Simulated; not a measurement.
# Slab bands of 1T-BiTeBr, 3 layers, part 2 of 3

Aim: the slab bands of 1T-BiTeBr, 3 layers, with their weight on the outer layers.

Plane-wave DFT, LDA, built-in PAW (the session's first sound run).

So far. Step 2 (Relaxation): The lattice constant a goes from 4.296 to 4.230 Å.

## (3) Bands and layer weights

Projections on the atoms tell how each level spreads over the atomic layers. In a slab this thin or layered, weight on the outer layers doesn't make a level a surface state.

The cell differs from the one that the last finished run ended in (c 62.632 → 33.263 Å).

Contents of input.yaml:

```yaml
crystal:
  lattice:
    - [4.2300867591, 0.0, 0.0]
    - [-2.1150433796, 3.6633625936, 0.0]
    - [0.0, 0.0, 33.2626922759]
  atoms:
    - { symbol: Br, position: [0.6666666667, 0.3333333333, 0.2555415518] }
    - { symbol: Bi, position: [0.0, 0.0, 0.3090748753] }
    - { symbol: Te, position: [0.3333333333, 0.6666666667, 0.3614751836] }
    - { symbol: Br, position: [0.6666666667, 0.3333333333, 0.446717797] }
    - { symbol: Bi, position: [0.0, 0.0, 0.5008341301] }
    - { symbol: Te, position: [0.3333333333, 0.6666666667, 0.5531412023] }
    - { symbol: Br, position: [0.6666666667, 0.3333333333, 0.6383842748] }
    - { symbol: Bi, position: [0.0, 0.0, 0.6923349954] }
    - { symbol: Te, position: [0.3333333333, 0.6666666667, 0.7444584482] }
kpoints:
  mp_grid: { grid: [12, 12, 1] }
  band_path:
    path: [[0, 0, 0], [0.5, 0, 0], [0.33333333, 0.33333333, 0], [0, 0, 0]]
    npoints: 24
hamiltonian:
  xc: lda
scf:
  occupations: { method: fermi_dirac, width: 0.05 }
  convergence: { dr2_threshold: 1.0e-09 }
efield:
  axis: 3
  dipole_correction: true
  ramp_position: 0.97
  ramp_width: 0.06
output:
  fatbands: true
  dos: { projected: true, e_range: [-8, 5] }
  write_potential: true
  write_density: true
  volumetric_format: npy
  elf: true
```

Launch:

```
$ dft run input.yaml --threads 4 --pin off --max-ram 12288MiB --backend cpu --events-out ev --progress --plain --runs-dir out
```

Numbers of over 12 decimals in the logs are rounded to 6 here.

The log of the run:

```text
[...]
Crystal: 9 atoms, lattice volume = 515.450 Å³
Basis set: ecut = 420 eV, 10041 PW (Γ)
Bands: 69, of which v1, the nominal top of the filled ones, is band 57 counted from 1 (56 counted from 0)
Symmetry: 6 space group operations
[...]
k-points: 19 of 144 (time reversal used)
[...]
SCF iter   1: F=—  HF=-64824.571964 eV  |F-HF|=—  |Δ(HF+E_count)|=         —  Δρ=3.27e-3  dr2=1.23e-1  ethr=1.77e-3  p=0.177 e·Å  D=6.23e-2 V/Å  ΔV_dip=-2.07 eV  dr2_dipole=7.49e-3  V_vac-E_F(+/−)=4.45/6.52 eV  ⟨swp⟩=11.4  Hψ=6714  notcnv=0  defer=9
efield: sawtooth ramp at fractional position 0.9700 (set: `efield.ramp_position`, or a place that a band, a saddle search or an elastic batch's reference lends), width 0.0600; the density the first Hamiltonian is built on has a dipole p = 0.177 e·Å; the dipole correction subtracts the counter field D = 6.23e-2 V/Å, which shifts the + side's vacuum level by -2.07 eV against the − side's; the planar-averaged density in the ramp window peaks in size at 2.4e-6 e/Å³
[...]
SCF iter   2: F=—  HF=-64824.565760 eV  |F-HF|=—  |Δ(HF+E_count)|=   6.20e-3  Δρ=2.14e-3  dr2=1.03e-1  ethr=1.08e-4  p=0.135 e·Å  D=4.74e-2 V/Å  ΔV_dip=-1.58 eV  dr2_dipole=3.84e-2  V_vac-E_F(+/−)=4.56/6.14 eV  ⟨swp⟩=3.0  Hψ=2033  notcnv=0  defer=52
[...]
SCF iter  13: F=-64824.551158 eV  HF=-64824.551158 eV  |F-HF|=9.39e-10  |Δ(HF+E_count)|=  1.46e-10  Δρ=1.74e-7  dr2=8.78e-10  ethr=1.00e-12  p=0.171 e·Å  D=6.02e-2 V/Å  ΔV_dip=-2.00 eV  dr2_dipole=1.69e-10  V_vac-E_F(+/−)=4.33/6.33 eV  ⟨swp⟩=11.3  Hψ=4372  notcnv=0
SCF 1 converged in 13 iterations: F = -64824.551158 eV  dr2 = 8.78e-10
[...]
NSCF: frozen V_eff on 73 k-points
efield: sawtooth ramp at fractional position 0.9700 (kept from the solve that this one continues, or follows in the run), width 0.0600; the density the first Hamiltonian is built on has a dipole p = 0.171 e·Å; the dipole correction subtracts the counter field D = 6.02e-2 V/Å, which shifts the + side's vacuum level by -2.00 eV against the − side's; the planar-averaged density in the ramp window peaks in size at 1.1e-6 e/Å³
[...]
SCF converged after 13 iterations
Free energy (F): -64824.551158 eV
[...]
Internal energy: -64824.550486 eV  (E = F + TS)
E sigma→0 (E₀):  -64824.550822 eV
Entropy (-TS):   -0.000673 eV (-0.075 meV/atom)
Fermi energy:    1.928266 eV
Dipole field:    D = 0.060198 V/Å  (p = 0.171479 e·Å, saw-weighted, corrected)
Work function:   Φ+ = 4.3280 eV   Φ− = 6.3303 eV
Levels:          The Fermi level and band energies are counted from a zero that moves with the ramp; work functions are not
[...]
--- Band table (eV; the first three rows and the last of 19) ---
  k-point 0: bands = [... 53 lower, 0.7598, 1.4249, 1.4249, 1.4922, 2.0422, 2.7315, 2.9455, 2.9455, ... 8 higher]
  k-point 1: bands = [... 53 lower, 0.8407, 1.1953, 1.3678, 1.6394, 2.3359, 2.9056, 3.0660, 3.0873, ... 8 higher]
  k-point 2: bands = [... 53 lower, 0.7226, 0.9839, 1.2361, 1.6250, 2.5185, 3.2430, 3.3419, 3.4517, ... 8 higher]
  k-point 18: bands = [... 53 lower, 0.3883, 0.4430, 0.7430, 1.2399, 3.1597, 4.0758, 4.1070, 4.3870, ... 8 higher]
```

The job ended after 2.2 min (4 threads of Arm Neoverse V1, shared host; peak memory 2.1 GiB).

Reading the cycles: dr2 is the Hartree energy of the density residual (eV), the measure of convergence; HF is the Harris–Foulkes estimate of the energy, which meets the free energy F at convergence.

This step gave:

```
energy at zero smearing            : -64824.5508 eV
dipole along the normal            : 0.1715 e·Å
gap along the path                 : 0.3670 eV
smallest direct gap along the path : 0.5342 eV
step between the vacuum levels     : -2.002 eV
ionisation energy, upper face      : 4.581 eV
electron affinity, upper face      : 4.214 eV
ionisation energy, lower face      : 6.583 eV
gap, the smaller of path and mesh  : 0.3670 eV
```

The density of states has structure finer than the step of the table below, so its rows give means over 0.5 eV, whole bins alone (the curve runs from -8 to 2.1 eV). Peaks (eV: height): -3.96: 13.6, -3.11: 14.0, -2.82: 23.9, -2.43: 18.9, -2.20: 13.0, -1.91: 12.9, -1.13: 16.7.

The density of states by energy, zero at the Fermi level of the run, which the smearing sets inside the gap; means over each step:

```
energy (eV)  density of states (states/eV a cell)
       -6.0                                     0
       -5.5                                  2.27
       -5.0                                  3.72
       -4.5                                  6.00
       -4.0                                  8.27
       -3.5                                  7.12
       -3.0                                  10.5
       -2.5                                  8.12
       -2.0                                  8.97
       -1.5                                  7.34
       -1.0                                  7.11
       -0.5                                  3.41
        0.0                                0.0200
        0.5                                 0.652
        1.0                                  2.77
        1.5                                  5.48
```

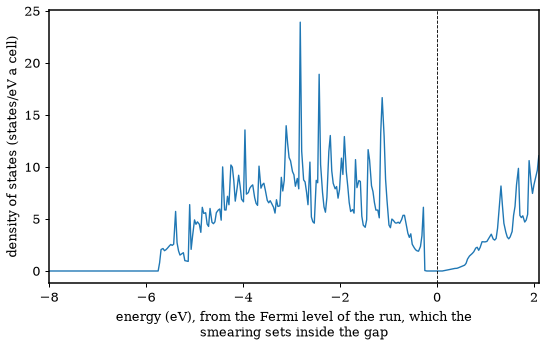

Density of states against energy.

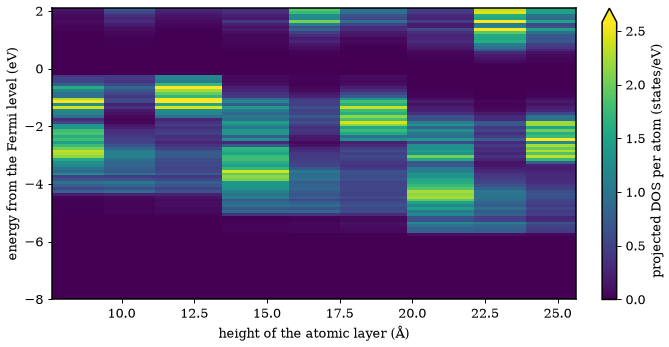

Projected DOS per atom over height of the atomic layer and energy from the Fermi level. Layers: Br Bi Te Br Bi Te Br Bi Te from below.

Shares of the projected weight; 9 atomic layers. The electronic bands at the labelled points (eV, zero at the Fermi level of the run, which the smearing sets inside the gap):

```
point  band 54  band 55  band 56  band 57  band 58  band 59  band 60  band 61
    Γ    -1.17    -0.50    -0.50    -0.44     0.11     0.80     1.02     1.02
    M    -1.79    -1.43    -1.07    -0.97     0.91     1.66     1.90     1.95
    K    -1.54    -1.49    -1.19    -0.69     1.23     2.15     2.18     2.46
    Γ    -1.17    -0.50    -0.50    -0.44     0.11     0.80     1.02     1.02
```

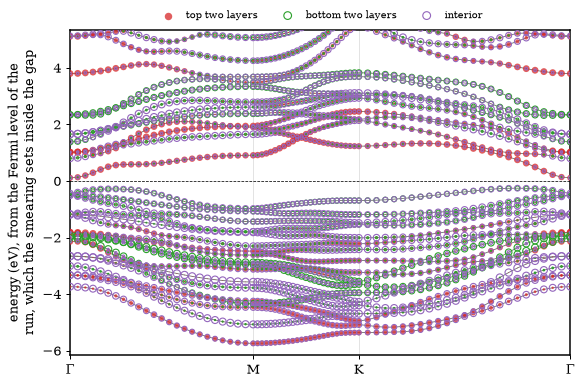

Electronic bands along the path; dots are coloured as in the legend, and their area grows with the weight.

Surface states, by row:

```
point  level (eV from the Fermi level)  share on the top two layers  share on the bottom two layers
    Γ                           -2.139                       0.7714                          0.0992
    Γ                           -2.014                      0.09791                           0.785
    Γ                           -1.942                      3.02e-6                          0.9865
    Γ                           -1.942                      3.02e-6                          0.9865
    Γ                           -1.815                       0.9312                         5.07e-6
    Γ                           -1.815                       0.9312                         5.07e-6
    Γ                           0.1139                       0.7318                         0.01691
    Γ                            1.017                       0.9274                         1.25e-4
    Γ                            1.017                       0.9274                         1.25e-4
    M                           -2.953                      0.05288                           0.694
    M                           -2.875                      8.36e-4                          0.8462
    M                           0.9102                        0.776                        0.006256
    M                            1.946                       0.8438                        0.001367
```

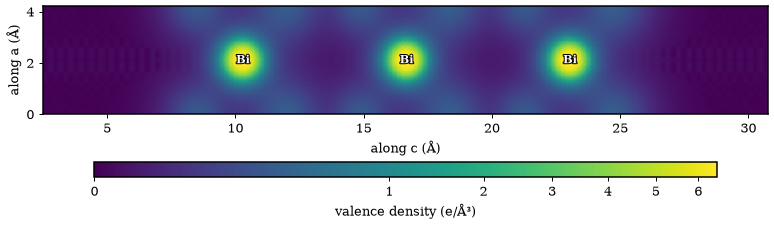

Valence density in the ca plane at fractional y = 0.000, with atoms of Bi within 0.2 Å of it. It is the smooth field of the valence electrons, not physical close to the nuclei. The map starts off the cell's origin, so that atoms lie inside it. The colour scale is stretched toward low values. The far vacuum is left out of the map.

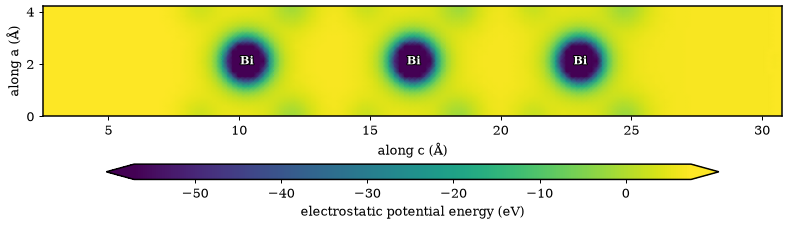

Electrostatic potential energy in the ca plane at fractional y = 0.000, with atoms of Bi within 0.2 Å of it. With pseudopotentials it is smooth inside the atoms' cores, unlike the true potential. The map starts off the cell's origin, so that atoms lie inside it. The far vacuum is left out of the map.

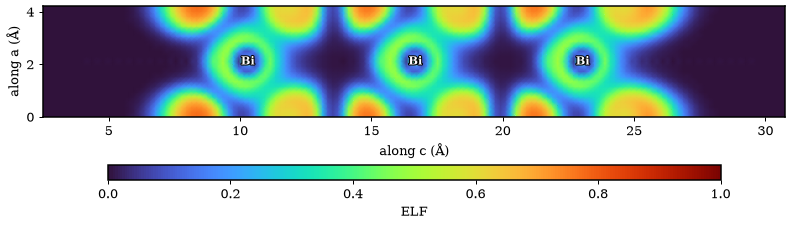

ELF in the ca plane at fractional y = 0.000, with atoms of Bi within 0.2 Å of it. It is the smooth field of the valence electrons, not physical close to the nuclei. The map starts off the cell's origin, so that atoms lie inside it. The far vacuum is left out of the map.

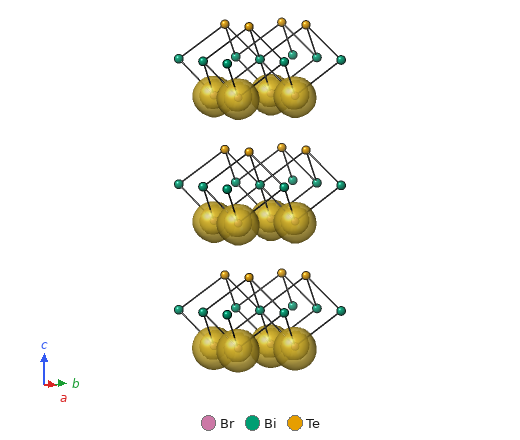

Surface of ELF = 0.82. 2×2×1 cells are drawn.

The gap is 0.37 eV, with the valence edge 4.58 eV and the conduction edge 4.21 eV under the upper vacuum level. Spin-orbit coupling is still left out here.

## (4) With spin-orbit coupling

This step: plane-wave DFT, PBE, fully relativistic PAW with spin-orbit coupling.

Heavy atoms split their bands by spin-orbit coupling, so the bands are run again with fully relativistic files.

input.yaml, the sections that differ from step 3:

```yaml
hamiltonian:
  xc: pbe
  pseudopotentials: { kind: paw_fr }
magnetization:
  noncollinear: true
  spin_orbit: true
scf:
  occupations: { method: fermi_dirac, width: 0.05 }
  convergence: { dr2_threshold: 1.0e-08 }
output:
  fatbands: true
  write_potential: true
  write_density: true
  volumetric_format: npy
kpoints:
  mp_grid: { grid: [12, 12, 1] }
  band_path:
    path: [[0, 0, 0], [0.5, 0, 0], [0.33333333, 0.33333333, 0], [0, 0, 0]]
    npoints: 14
# crystal, efield: as in step 3
```

The log of the run:

```text
[...]
non-collinear run that drives no moment, with spin-orbit: no starting moment large enough to seed its density (crystal.atoms[].spin), no starting occupations that ask for one, no magnetisation constraint and no magnetic field, so the semilocal B_xc is pinned to zero
Crystal: 9 atoms, lattice volume = 515.450 Å³
Basis set: ecut = 420 eV, 10041 PW (Γ)
Bands: 138, of which v1, the nominal top of the filled ones, is band 114 counted from 1 (113 counted from 0)
Symmetry: 6 space group operations + 6 with time reversal
[...]
k-points: 19 of 144 (time reversal used)
Projection manifold: j_resolved (fully-relativistic pseudo-atomic orbitals)
[...]
SCF iter   1: F=—  HF=-66618.107008 eV  |F-HF|=—  |Δ(HF+E_count)|=         —  Δρ=1.50e-2  dr2=2.87e0  dr2_m=0.00e0 (ungated)  ethr=2.56e-3  |M|=0.00e0 ∫|m|=0.00e0 μB  |m|>n=0.0e0 m-floor=0.0e0 τ_xc=0.0e0  β_m=0.30  p=-0.000 e·Å  D=-9.81e-8 V/Å  ΔV_dip=0.00 eV  dr2_dipole=3.73e-1  V_vac-E_F(+/−)=5.22/5.22 eV  ⟨swp⟩=4.8  Hψ=16240  notcnv=0  defer=4
[...]
spin=Noncollinear: Resta preconditioning applied to the charge; magnetization (m_x, m_y, m_z) channels mix plain (no charge-response kernel on spin).
SCF iter   2: F=—  HF=-66617.559810 eV  |F-HF|=—  |Δ(HF+E_count)|=   5.47e-1  Δρ=9.30e-3  dr2=1.11e0  dr2_m=0.00e0 (ungated)  ethr=2.52e-3  |M|=0.00e0 ∫|m|=0.00e0 μB  |m|>n=0.0e0 m-floor=0.0e0 τ_xc=0.0e0  β_m=0.68  p=0.167 e·Å  D=5.87e-2 V/Å  ΔV_dip=-1.95 eV  dr2_dipole=2.22e-1  V_vac-E_F(+/−)=4.31/6.27 eV  ⟨swp⟩=2.6  Hψ=4425  notcnv=0  defer=131
[...]
spin=Noncollinear: LDOS preconditioning applied to the charge; magnetization (m_x, m_y, m_z) channels mix plain (no charge-response kernel on spin).
SCF iter   3: F=—  HF=-66617.543745 eV  |F-HF|=—  |Δ(HF+E_count)|=   1.61e-2  Δρ=5.46e-3  dr2=9.01e-1  dr2_m=0.00e0 (ungated)  ethr=9.71e-4  |M|=0.00e0 ∫|m|=0.00e0 μB  |m|>n=0.0e0 m-floor=0.0e0 τ_xc=0.0e0  β_m=0.61  p=0.153 e·Å  D=5.36e-2 V/Å  ΔV_dip=-1.78 eV  dr2_dipole=3.69e-2  V_vac-E_F(+/−)=4.49/6.28 eV  ⟨swp⟩=3.5  Hψ=4160  notcnv=0  defer=284
[...]
SCF iter  13: F=-66617.426923 eV  HF=-66617.426923 eV  |F-HF|=5.22e-9  |Δ(HF+E_count)|=   4.52e-8  Δρ=9.87e-7  dr2=3.04e-9  dr2_m=0.00e0 (ungated)  ethr=8.77e-12  |M|=0.00e0 ∫|m|=0.00e0 μB  |m|>n=0.0e0 m-floor=0.0e0 τ_xc=0.0e0  p=0.160 e·Å  D=5.61e-2 V/Å  ΔV_dip=-1.86 eV  dr2_dipole=1.43e-12  V_vac-E_F(+/−)=4.30/6.16 eV  ⟨swp⟩=16.1  Hψ=11869  notcnv=0
SCF 1 converged in 13 iterations: F = -66617.426923 eV  dr2 = 3.04e-9
[...]
SCF converged after 13 iterations
Magnetization: |M| = 0.0000 μB,  M = (+0.0000, +0.0000, +0.0000) μB
Absolute magnetization: 0.0000 μB (∫|m|)
  site 0: m = (+0.0000, +0.0000, +0.0000) μB, |m| = 0.0000 μB  (R = 1.25 Å)
  site 1: m = (+0.0000, +0.0000, +0.0000) μB, |m| = 0.0000 μB  (R = 1.24 Å)
  site 2: m = (+0.0000, +0.0000, +0.0000) μB, |m| = 0.0000 μB  (R = 1.24 Å)
  site 3: m = (+0.0000, +0.0000, +0.0000) μB, |m| = 0.0000 μB  (R = 1.25 Å)
  site 4: m = (+0.0000, +0.0000, +0.0000) μB, |m| = 0.0000 μB  (R = 1.24 Å)
  site 5: m = (+0.0000, +0.0000, +0.0000) μB, |m| = 0.0000 μB  (R = 1.24 Å)
  site 6: m = (+0.0000, +0.0000, +0.0000) μB, |m| = 0.0000 μB  (R = 1.25 Å)
  site 7: m = (+0.0000, +0.0000, +0.0000) μB, |m| = 0.0000 μB  (R = 1.24 Å)
  site 8: m = (+0.0000, +0.0000, +0.0000) μB, |m| = 0.0000 μB  (R = 1.24 Å)
Free energy (F): -66617.426923 eV
[...]
Internal energy: -66617.420583 eV  (E = F + TS)
E sigma→0 (E₀):  -66617.423753 eV
Entropy (-TS):   -0.006340 eV (-0.704 meV/atom)
Fermi energy:    2.059022 eV
Dipole field:    D = 0.056059 V/Å  (p = 0.159687 e·Å, saw-weighted, corrected)
Work function:   Φ+ = 4.2969 eV   Φ− = 6.1616 eV
[...]
--- Band table (eV; the first three rows and the last of 19) ---
  k-point 0: bands = [... 110 lower, 1.8042, 1.8042, 1.8853, 1.8853, 2.0000, 2.0000, 2.4112, 2.4112, ... 20 higher]
  k-point 1: bands = [... 110 lower, 1.5742, 1.6394, 1.9374, 2.0017, 2.0837, 2.2503, 2.6235, 2.7327, ... 20 higher]
  k-point 2: bands = [... 110 lower, 1.3283, 1.3682, 1.8716, 1.9068, 2.3906, 2.5664, 2.9605, 3.1370, ... 20 higher]
  k-point 18: bands = [... 110 lower, 0.8348, 0.8845, 1.3929, 1.4684, 3.0077, 3.7772, 3.7869, 3.9469, ... 20 higher]
```

The job ended after 13 min (4 threads; peak memory 5.9 GiB; 51 min of CPU time).

Numbers from this step:

* energy at zero smearing: -66617.4238 eV
* work function, upper face: 4.297 eV
* work function, lower face: 6.162 eV
* dipole along the normal: 0.1597 e·Å
* step between the vacuum levels: -1.865 eV

Shares of the projected weight; 9 atomic layers. The electronic bands at the labelled points (eV, zero at the Fermi level):

```
point  band 111  band 112  band 113  band 114  band 115  band 116  band 117  band 118
    Γ     -0.25     -0.25     -0.17     -0.17     -0.06     -0.06      0.35      0.35
    M     -1.17     -1.17     -0.75     -0.75      0.89      0.89      1.46      1.46
    K     -1.22     -1.17     -0.67     -0.59      0.95      1.72      1.73      1.89
    Γ     -0.25     -0.25     -0.17     -0.17     -0.06     -0.06      0.35      0.35
```

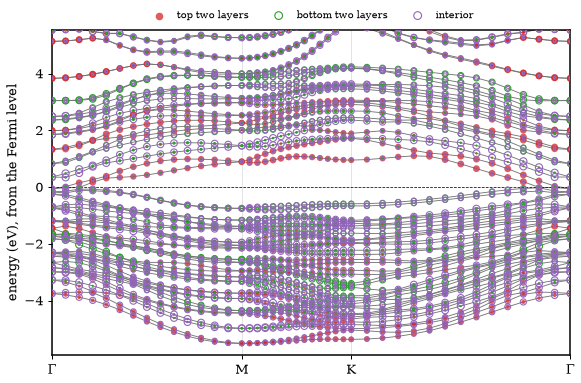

Electronic bands along the path; dots are coloured as in the legend, and their area grows with the weight.

Surface states, by row:

```
point  level (eV from the Fermi level)  share on the top two layers  share on the bottom two layers
    Γ                           -1.724                     0.006778                          0.7395
    Γ                           -1.724                     0.006778                          0.7395
    Γ                           -1.675                            0                          0.9937
    Γ                           -1.675                            0                          0.9937
    Γ                           -1.454                       0.9011                        0.001127
    Γ                           -1.454                       0.9011                        0.001127
    Γ                           -1.183                       0.9651                               0
    Γ                           -1.183                       0.9651                               0
    Γ                            1.326                       0.8791                         9.58e-4
    Γ                            1.326                       0.8791                         9.58e-4
    Γ                            1.987                       0.9228                         2.48e-4
    Γ                            1.987                       0.9228                         2.48e-4
    K                            1.718                       0.7411                         0.01061
    M                           -2.552                      0.06439                          0.6863
    M                           -2.552                      0.06439                          0.6863
    M                           0.8938                       0.7899                        0.005349
    M                           0.8938                       0.7899                        0.005349
```

The work function of the upper face is 4.30 eV.

[end of part 2 of 3]

[Logs are printed without paths, hosts, clocks, repeated set-up lines and the standing remarks that a program may print on its own settings, such as how far it seeks lower states.]

[Hosts, paths, dates, database ids (printed as entryN), source tags and the programs' standing remarks are cut or masked in the printed files.]

[Maps of the electrostatic potential energy from the program leave out the sawtooth potential of an applied field or a dipole correction, so their vacuum need not be flat; planar profiles and work functions include it.]
